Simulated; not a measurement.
La3In (4 atoms in the cell), run with an electronic-structure code.

```
crystal:
  lattice:
    - [5.0771392168, 0.0, 0.0]
    - [0.0, 5.0771392168, 0.0]
    - [0.0, 0.0, 5.0771392168]
  atoms:
    - { symbol: La, position: [0.0, 0.5, 0.5] }
    - { symbol: La, position: [0.5, 0.5, 0.0] }
    - { symbol: La, position: [0.5, 0.0, 0.5] }
    - { symbol: In, position: [0.0, 0.0, 0.0] }
basis:
  ecutwfc: 420
kpoints:
  mp_grid: { grid: [1, 1, 1] }
hamiltonian:
  xc: pbe
scf:
  occupations: { method: gaussian, width: 0.1 }
  max_iter: 60
output:
  forces: true
  eigenvalues: true
  stress: true
```

Launched with:
```bash
dft run input.yaml --threads 2 --pin off --max-ram 5632MiB --backend cpu --events-out ev --progress --plain --runs-dir out
```

What does the convergence history look like?

Converged, in 14 iterations. The residual comes down, with one marked jump up, by a factor of about 40, at step 4. From the first spectrum the program read the system as an insulator and chose the Resta preconditioner. The input holds a fault (one k-point for a small cell). The SCF closed all the same, which doesn't make the results meaningful for the real system.

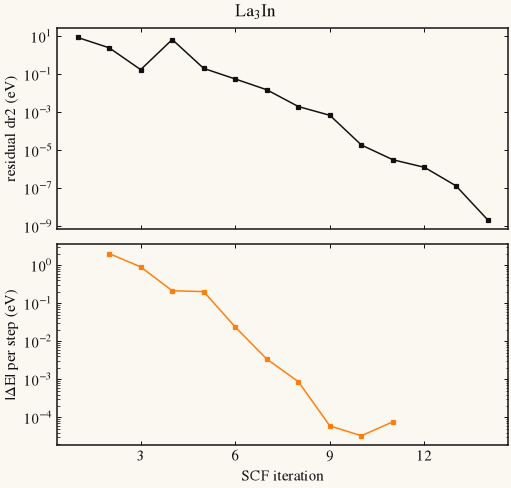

SCF iterations of a calculation: density residual dr2, step-to-step change of the Harris–Foulkes energy. Energy differences below 3 × 10⁻⁶ eV aren't drawn. The starting density is a sum of atomic densities corrected by a trained network.

The run behind this (4 atoms in its input) took 0.69 s of wall time on 2 threads of Arm Neoverse V1, with a peak memory of 0.31 GiB. The host was shared with other jobs. The program was a development build.
